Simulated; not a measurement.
**Run report: Si3NH9, molecular dynamics (part 1 of 2)**

The run: molecular dynamics of Si3NH9. Method and program: RKS PBE/6-31G.

It belongs to a series of runs on one base structure; here: dynamics from the start. Figures and captions count atoms from 1; the log counts them from 0 in places.

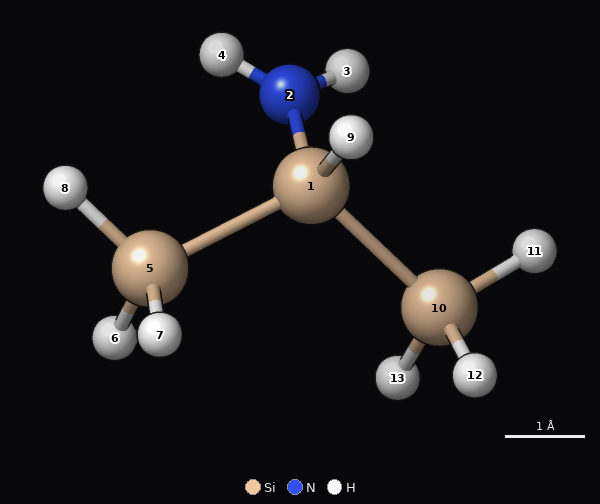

*The structure as given in the input (ball-and-stick view, seen at a tilt; atoms are numbered from 1 in the order of the input).*

Bond lengths as drawn: H–N 1.02 Å, H–Si 1.52 to 1.53 Å, N–Si 1.79 Å and Si–Si 2.38 Å.

Input
```yaml
crystal:
  periodic: [false, false, false]
  atoms:
    - { symbol: Si, position_ang: [-0.004177, 0.004348, 0.133135] }
    - { symbol: "N", position_ang: [0.162114, -0.241529, 1.894252] }
    - { symbol: H, position_ang: [-0.56108, -0.684776, 2.45338] }
    - { symbol: H, position_ang: [0.918465, 0.170736, 2.431868] }
    - { symbol: Si, position_ang: [2.173519, 0.162287, -0.80391] }
    - { symbol: H, position_ang: [2.906501, -1.161163, -0.721116] }
    - { symbol: H, position_ang: [2.100029, 0.576482, -2.260709] }
    - { symbol: H, position_ang: [2.999775, 1.199948, -0.064953] }
    - { symbol: H, position_ang: [-0.755769, 1.278303, -0.263365] }
    - { symbol: Si, position_ang: [-1.223769, -1.82817, -0.762179] }
    - { symbol: H, position_ang: [-2.503157, -2.053307, 0.024935] }
    - { symbol: H, position_ang: [-1.605224, -1.563504, -2.206174] }
    - { symbol: H, position_ang: [-0.413928, -3.108155, -0.709565] }
basis:
  gaussian: { orbitals: "6-31G" }
hamiltonian:
  xc: pbe
md:
  timestep: 0.5
  n_steps: 100
  ensemble: nvt_langevin
  temperature: 700.0
  initial_velocities: maxwell_boltzmann
  seed: 858423
  friction: 0.005
```

Hardware: 1 thread of Arm Neoverse V2, 24 GiB of memory available, shared host.

Launch command:
```bash
dft run input.yaml --threads 1 --pin off --max-ram 2048MiB --backend cpu --events-out ev --progress --plain --runs-dir out
```

Log
```
Engine: dft, aarch64-unknown-linux-gnu
Functional definition: PBE
  parameter kappa = 0.804
  parameter beta = 0.06672455060314922
  exchange = pbe_x(kappa = kappa, mu = beta*pi^2/3)
  correlation = pbe_c(beta = beta)
887 factors; integrals over basis functions are off by at most 1.8e-4 eV
mean field evaluation 1: about -25243.8061 eV, gradient 5.9e1 eV
mean field evaluation 2: about -25193.4240 eV, gradient 1.3e2 eV
mean field evaluation 4: about -25251.0448 eV, gradient 6.8e0 eV
mean field evaluation 8: about -25251.2244 eV, gradient 4.0e-1 eV
mean field evaluation 16: about -25251.2251 eV, gradient 2.8e-5 eV
mean field -25251.22507960 eV, -927.9654057803 hartree, gradient 2.8e-5 eV, S^2 0.000000; 0 other end points of the search recorded, 0 dependent functions left out
the calculation of the forces begins
reference -25251.22512400 eV, -927.9654074119 hartree; 29, 29 occupied and 37, 37 virtual orbitals, 887 factors
md step     0: t =     0.00 fs  T =   646.2 K  F+E_penalty+E_count = -25251.22507960 eV  E_kin = 1.085784 eV  (24 SCF iters)
these checks for a lower state are left out or cut short: starts, cluster_reference, orbital_swaps, neighbouring_geometries, increment
887 factors; integrals over basis functions are off by at most 1.8e-4 eV
mean field -25251.21285355 eV, -927.9649564813 hartree, gradient 8.6e-5 eV, S^2 0.000000; 0 other end points of the search recorded, 0 dependent functions left out
the calculation of the forces begins
reference -25251.21289807 eV, -927.9649581173 hartree; 29, 29 occupied and 37, 37 virtual orbitals, 887 factors
md step     1: t =     0.50 fs  T =   632.5 K  F+E_penalty+E_count = -25251.21285355 eV  E_kin = 1.062871 eV  (22 SCF iters)
[... from here on the SCF iterations and repeated set-up lines of each step are left out, up to the last step ...]
md step     2: t =     1.00 fs  T =   630.3 K  F+E_penalty+E_count = -25251.17655349 eV  E_kin = 1.059152 eV  (22 SCF iters)
md step     3: t =     1.50 fs  T =   622.0 K  F+E_penalty+E_count = -25251.11700027 eV  E_kin = 1.045222 eV  (22 SCF iters)
md step     4: t =     2.00 fs  T =   580.3 K  F+E_penalty+E_count = -25251.03947384 eV  E_kin = 0.975159 eV  (22 SCF iters)
md step     5: t =     2.50 fs  T =   570.2 K  F+E_penalty+E_count = -25250.95507710 eV  E_kin = 0.958167 eV  (23 SCF iters)
md step     6: t =     3.00 fs  T =   535.6 K  F+E_penalty+E_count = -25250.87634607 eV  E_kin = 0.900024 eV  (22 SCF iters)
md step     7: t =     3.50 fs  T =   505.0 K  F+E_penalty+E_count = -25250.81684794 eV  E_kin = 0.848663 eV  (22 SCF iters)
md step     8: t =     4.00 fs  T =   507.6 K  F+E_penalty+E_count = -25250.78551618 eV  E_kin = 0.852954 eV  (23 SCF iters)
md step     9: t =     4.50 fs  T =   484.0 K  F+E_penalty+E_count = -25250.78416914 eV  E_kin = 0.813244 eV  (25 SCF iters)
md step    10: t =     5.00 fs  T =   505.9 K  F+E_penalty+E_count = -25250.80349403 eV  E_kin = 0.850062 eV  (24 SCF iters)
md step    11: t =     5.50 fs  T =   516.1 K  F+E_penalty+E_count = -25250.82707398 eV  E_kin = 0.867251 eV  (25 SCF iters)
md step    12: t =     6.00 fs  T =   532.5 K  F+E_penalty+E_count = -25250.84678117 eV  E_kin = 0.894808 eV  (25 SCF iters)
md step    13: t =     6.50 fs  T =   557.4 K  F+E_penalty+E_count = -25250.85649074 eV  E_kin = 0.936686 eV  (26 SCF iters)
md step    14: t =     7.00 fs  T =   541.8 K  F+E_penalty+E_count = -25250.85094690 eV  E_kin = 0.910485 eV  (26 SCF iters)
md step    15: t =     7.50 fs  T =   519.9 K  F+E_penalty+E_count = -25250.83002452 eV  E_kin = 0.873670 eV  (26 SCF iters)
md step    16: t =     8.00 fs  T =   502.1 K  F+E_penalty+E_count = -25250.79532886 eV  E_kin = 0.843717 eV  (25 SCF iters)
md step    17: t =     8.50 fs  T =   475.1 K  F+E_penalty+E_count = -25250.74834202 eV  E_kin = 0.798337 eV  (23 SCF iters)
md step    18: t =     9.00 fs  T =   433.7 K  F+E_penalty+E_count = -25250.69271690 eV  E_kin = 0.728790 eV  (23 SCF iters)
md step    19: t =     9.50 fs  T =   410.5 K  F+E_penalty+E_count = -25250.63298259 eV  E_kin = 0.689783 eV  (22 SCF iters)
md step    20: t =    10.00 fs  T =   351.5 K  F+E_penalty+E_count = -25250.57334598 eV  E_kin = 0.590631 eV  (26 SCF iters)
md step    21: t =    10.50 fs  T =   312.7 K  F+E_penalty+E_count = -25250.52000369 eV  E_kin = 0.525480 eV  (24 SCF iters)
md step    22: t =    11.00 fs  T =   290.4 K  F+E_penalty+E_count = -25250.47866494 eV  E_kin = 0.488006 eV  (24 SCF iters)
md step    23: t =    11.50 fs  T =   299.3 K  F+E_penalty+E_count = -25250.45315386 eV  E_kin = 0.502914 eV  (24 SCF iters)
md step    24: t =    12.00 fs  T =   297.7 K  F+E_penalty+E_count = -25250.44401822 eV  E_kin = 0.500180 eV  (24 SCF iters)
md step    25: t =    12.50 fs  T =   308.9 K  F+E_penalty+E_count = -25250.45028899 eV  E_kin = 0.519008 eV  (24 SCF iters)
md step    26: t =    13.00 fs  T =   328.6 K  F+E_penalty+E_count = -25250.47050843 eV  E_kin = 0.552171 eV  (24 SCF iters)
md step    27: t =    13.50 fs  T =   341.6 K  F+E_penalty+E_count = -25250.50182238 eV  E_kin = 0.573965 eV  (24 SCF iters)
md step    28: t =    14.00 fs  T =   373.0 K  F+E_penalty+E_count = -25250.54382335 eV  E_kin = 0.626727 eV  (24 SCF iters)
md step    29: t =    14.50 fs  T =   400.0 K  F+E_penalty+E_count = -25250.59154033 eV  E_kin = 0.672176 eV  (24 SCF iters)
md step    30: t =    15.00 fs  T =   421.6 K  F+E_penalty+E_count = -25250.63564697 eV  E_kin = 0.708511 eV  (24 SCF iters)
md step    31: t =    15.50 fs  T =   462.9 K  F+E_penalty+E_count = -25250.67290362 eV  E_kin = 0.777848 eV  (22 SCF iters)
md step    32: t =    16.00 fs  T =   498.0 K  F+E_penalty+E_count = -25250.69906597 eV  E_kin = 0.836840 eV  (23 SCF iters)
md step    33: t =    16.50 fs  T =   481.9 K  F+E_penalty+E_count = -25250.70881301 eV  E_kin = 0.809745 eV  (23 SCF iters)
md step    34: t =    17.00 fs  T =   480.0 K  F+E_penalty+E_count = -25250.70295705 eV  E_kin = 0.806665 eV  (22 SCF iters)
md step    35: t =    17.50 fs  T =   456.9 K  F+E_penalty+E_count = -25250.68501579 eV  E_kin = 0.767773 eV  (23 SCF iters)
md step    36: t =    18.00 fs  T =   424.7 K  F+E_penalty+E_count = -25250.65902830 eV  E_kin = 0.713688 eV  (23 SCF iters)
md step    37: t =    18.50 fs  T =   415.1 K  F+E_penalty+E_count = -25250.63064581 eV  E_kin = 0.697518 eV  (23 SCF iters)
md step    38: t =    19.00 fs  T =   407.4 K  F+E_penalty+E_count = -25250.60521975 eV  E_kin = 0.684520 eV  (23 SCF iters)
md step    39: t =    19.50 fs  T =   395.2 K  F+E_penalty+E_count = -25250.58881209 eV  E_kin = 0.664142 eV  (24 SCF iters)
md step    40: t =    20.00 fs  T =   403.6 K  F+E_penalty+E_count = -25250.58756011 eV  E_kin = 0.678284 eV  (23 SCF iters)
md step    41: t =    20.50 fs  T =   403.0 K  F+E_penalty+E_count = -25250.60120186 eV  E_kin = 0.677241 eV  (23 SCF iters)
md step    42: t =    21.00 fs  T =   417.4 K  F+E_penalty+E_count = -25250.62379164 eV  E_kin = 0.701345 eV  (24 SCF iters)
md step    43: t =    21.50 fs  T =   445.9 K  F+E_penalty+E_count = -25250.65153238 eV  E_kin = 0.749348 eV  (25 SCF iters)
md step    44: t =    22.00 fs  T =   454.5 K  F+E_penalty+E_count = -25250.68080757 eV  E_kin = 0.763773 eV  (24 SCF iters)
md step    45: t =    22.50 fs  T =   463.8 K  F+E_penalty+E_count = -25250.70280338 eV  E_kin = 0.779377 eV  (24 SCF iters)
md step    46: t =    23.00 fs  T =   459.6 K  F+E_penalty+E_count = -25250.71090674 eV  E_kin = 0.772383 eV  (24 SCF iters)
md step    47: t =    23.50 fs  T =   461.7 K  F+E_penalty+E_count = -25250.70453357 eV  E_kin = 0.775765 eV  (24 SCF iters)
md step    48: t =    24.00 fs  T =   451.3 K  F+E_penalty+E_count = -25250.68227018 eV  E_kin = 0.758437 eV  (24 SCF iters)
md step    49: t =    24.50 fs  T =   437.6 K  F+E_penalty+E_count = -25250.64504591 eV  E_kin = 0.735298 eV  (24 SCF iters)
md step    50: t =    25.00 fs  T =   411.3 K  F+E_penalty+E_count = -25250.59888009 eV  E_kin = 0.691143 eV  (24 SCF iters)
md step    51: t =    25.50 fs  T =   366.5 K  F+E_penalty+E_count = -25250.55009231 eV  E_kin = 0.615925 eV  (23 SCF iters)
md step    52: t =    26.00 fs  T =   332.5 K  F+E_penalty+E_count = -25250.50434971 eV  E_kin = 0.558720 eV  (23 SCF iters)
md step    53: t =    26.50 fs  T =   306.0 K  F+E_penalty+E_count = -25250.46656126 eV  E_kin = 0.514214 eV  (23 SCF iters)
md step    54: t =    27.00 fs  T =   297.1 K  F+E_penalty+E_count = -25250.44222789 eV  E_kin = 0.499228 eV  (22 SCF iters)
md step    55: t =    27.50 fs  T =   302.7 K  F+E_penalty+E_count = -25250.43039170 eV  E_kin = 0.508600 eV  (23 SCF iters)
md step    56: t =    28.00 fs  T =   312.4 K  F+E_penalty+E_count = -25250.42998353 eV  E_kin = 0.524883 eV  (23 SCF iters)
md step    57: t =    28.50 fs  T =   318.1 K  F+E_penalty+E_count = -25250.44436227 eV  E_kin = 0.534490 eV  (23 SCF iters)
md step    58: t =    29.00 fs  T =   339.6 K  F+E_penalty+E_count = -25250.47328964 eV  E_kin = 0.570741 eV  (23 SCF iters)
md step    59: t =    29.50 fs  T =   388.7 K  F+E_penalty+E_count = -25250.51074113 eV  E_kin = 0.653170 eV  (23 SCF iters)
md step    60: t =    30.00 fs  T =   415.1 K  F+E_penalty+E_count = -25250.55131208 eV  E_kin = 0.697489 eV  (23 SCF iters)
md step    61: t =    30.50 fs  T =   413.9 K  F+E_penalty+E_count = -25250.58924228 eV  E_kin = 0.695456 eV  (23 SCF iters)
md step    62: t =    31.00 fs  T =   440.5 K  F+E_penalty+E_count = -25250.62198276 eV  E_kin = 0.740270 eV  (23 SCF iters)
md step    63: t =    31.50 fs  T =   444.1 K  F+E_penalty+E_count = -25250.65022584 eV  E_kin = 0.746226 eV  (23 SCF iters)
md step    64: t =    32.00 fs  T =   456.5 K  F+E_penalty+E_count = -25250.67299255 eV  E_kin = 0.767064 eV  (23 SCF iters)
md step    65: t =    32.50 fs  T =   466.5 K  F+E_penalty+E_count = -25250.68856894 eV  E_kin = 0.783834 eV  (26 SCF iters)
md step    66: t =    33.00 fs  T =   455.7 K  F+E_penalty+E_count = -25250.69338909 eV  E_kin = 0.765718 eV  (23 SCF iters)
md step    67: t =    33.50 fs  T =   441.8 K  F+E_penalty+E_count = -25250.68641008 eV  E_kin = 0.742434 eV  (23 SCF iters)
md step    68: t =    34.00 fs  T =   430.9 K  F+E_penalty+E_count = -25250.67149375 eV  E_kin = 0.724124 eV  (24 SCF iters)
md step    69: t =    34.50 fs  T =   414.4 K  F+E_penalty+E_count = -25250.65227250 eV  E_kin = 0.696310 eV  (24 SCF iters)
md step    70: t =    35.00 fs  T =   420.2 K  F+E_penalty+E_count = -25250.63504894 eV  E_kin = 0.706140 eV  (24 SCF iters)
md step    71: t =    35.50 fs  T =   426.6 K  F+E_penalty+E_count = -25250.62885029 eV  E_kin = 0.716841 eV  (24 SCF iters)
md step    72: t =    36.00 fs  T =   439.8 K  F+E_penalty+E_count = -25250.63445422 eV  E_kin = 0.739013 eV  (24 SCF iters)
md step    73: t =    36.50 fs  T =   445.2 K  F+E_penalty+E_count = -25250.64844548 eV  E_kin = 0.748125 eV  (24 SCF iters)
md step    74: t =    37.00 fs  T =   434.1 K  F+E_penalty+E_count = -25250.67276508 eV  E_kin = 0.729506 eV  (24 SCF iters)
md step    75: t =    37.50 fs  T =   445.7 K  F+E_penalty+E_count = -25250.71044013 eV  E_kin = 0.748965 eV  (24 SCF iters)
md step    76: t =    38.00 fs  T =   494.3 K  F+E_penalty+E_count = -25250.75730605 eV  E_kin = 0.830591 eV  (23 SCF iters)
md step    77: t =    38.50 fs  T =   510.0 K  F+E_penalty+E_count = -25250.80487495 eV  E_kin = 0.857044 eV  (23 SCF iters)
md step    78: t =    39.00 fs  T =   535.6 K  F+E_penalty+E_count = -25250.84891554 eV  E_kin = 0.899960 eV  (23 SCF iters)
md step    79: t =    39.50 fs  T =   552.2 K  F+E_penalty+E_count = -25250.88355887 eV  E_kin = 0.927962 eV  (24 SCF iters)
md step    80: t =    40.00 fs  T =   554.1 K  F+E_penalty+E_count = -25250.90274674 eV  E_kin = 0.931106 eV  (23 SCF iters)
md step    81: t =    40.50 fs  T =   577.1 K  F+E_penalty+E_count = -25250.90388849 eV  E_kin = 0.969797 eV  (23 SCF iters)
md step    82: t =    41.00 fs  T =   582.5 K  F+E_penalty+E_count = -25250.88790535 eV  E_kin = 0.978763 eV  (23 SCF iters)
md step    83: t =    41.50 fs  T =   558.7 K  F+E_penalty+E_count = -25250.85715468 eV  E_kin = 0.938748 eV  (24 SCF iters)
md step    84: t =    42.00 fs  T =   547.9 K  F+E_penalty+E_count = -25250.81560062 eV  E_kin = 0.920727 eV  (23 SCF iters)
md step    85: t =    42.50 fs  T =   512.6 K  F+E_penalty+E_count = -25250.76892074 eV  E_kin = 0.861357 eV  (23 SCF iters)
md step    86: t =    43.00 fs  T =   488.9 K  F+E_penalty+E_count = -25250.72356993 eV  E_kin = 0.821529 eV  (24 SCF iters)
md step    87: t =    43.50 fs  T =   463.5 K  F+E_penalty+E_count = -25250.68239974 eV  E_kin = 0.778794 eV  (23 SCF iters)
md step    88: t =    44.00 fs  T =   455.0 K  F+E_penalty+E_count = -25250.64699940 eV  E_kin = 0.764619 eV  (24 SCF iters)
md step    89: t =    44.50 fs  T =   439.4 K  F+E_penalty+E_count = -25250.62200669 eV  E_kin = 0.738404 eV  (24 SCF iters)
md step    90: t =    45.00 fs  T =   451.0 K  F+E_penalty+E_count = -25250.60941025 eV  E_kin = 0.757827 eV  (24 SCF iters)
md step    91: t =    45.50 fs  T =   460.4 K  F+E_penalty+E_count = -25250.60755597 eV  E_kin = 0.773620 eV  (23 SCF iters)
md step    92: t =    46.00 fs  T =   475.2 K  F+E_penalty+E_count = -25250.61231462 eV  E_kin = 0.798451 eV  (24 SCF iters)
md step    93: t =    46.50 fs  T =   488.8 K  F+E_penalty+E_count = -25250.61960738 eV  E_kin = 0.821341 eV  (24 SCF iters)
md step    94: t =    47.00 fs  T =   490.6 K  F+E_penalty+E_count = -25250.62789320 eV  E_kin = 0.824461 eV  (24 SCF iters)
md step    95: t =    47.50 fs  T =   510.2 K  F+E_penalty+E_count = -25250.63306392 eV  E_kin = 0.857251 eV  (22 SCF iters)
md step    96: t =    48.00 fs  T =   507.5 K  F+E_penalty+E_count = -25250.63214359 eV  E_kin = 0.852856 eV  (23 SCF iters)
md step    97: t =    48.50 fs  T =   502.9 K  F+E_penalty+E_count = -25250.62264604 eV  E_kin = 0.845031 eV  (24 SCF iters)
md step    98: t =    49.00 fs  T =   511.6 K  F+E_penalty+E_count = -25250.60129199 eV  E_kin = 0.859714 eV  (24 SCF iters)
```

Cost: the PBE/6-31G dynamics run behind this (13 atoms in its input) took 5 min of wall time on one thread of Arm Neoverse V2. The machine was shared, so the time is rough. The program was a development build.
